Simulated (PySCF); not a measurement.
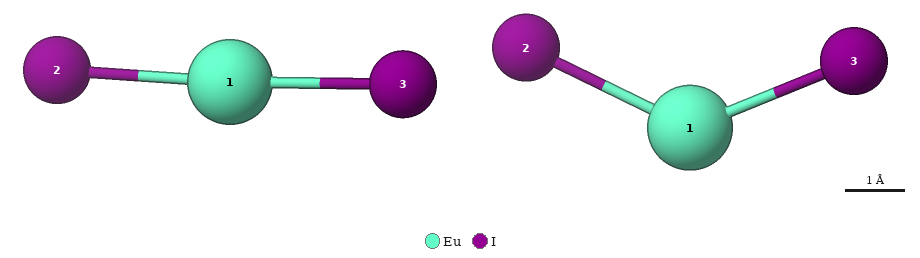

Two geometries of EuI2, drawn at one scale. One is the start of a relaxation, the other its converged end. A ball-and-stick model, seen at a tilt.

Computed with RKS PBE0, Eu lcecp-0-SVP with ECP53, I def2-SVP with ECP28; non-relativistic Hamiltonian with scalar-relativistic core potentials; density fitting (PySCF). Settings: symmetry kept (C2v).

Question: Which one is relaxed?

Answer: The left one is the relaxed one. After 13 geometry steps the energy has fallen by 13.5 kJ/mol. The largest force component goes from 0.69 to 0.0038 eV/Å. The forces were under the threshold at step 9 (counted from 0), but the run went on from there. The atom that moves furthest after the best rigid fit is Eu1 (0.80 Å). By element the largest moves are Eu 0.80 Å, I 0.43 Å. Some distances before and after: Eu1–I2 3.129 → 3.015 Å. Among the angles between lasting bonds that change: I2–Eu1–I3 131.8° → 176.8°. The run took 54 s on 2 threads of Arm Neoverse V1, on a shared host, peak memory 0.57 GiB.
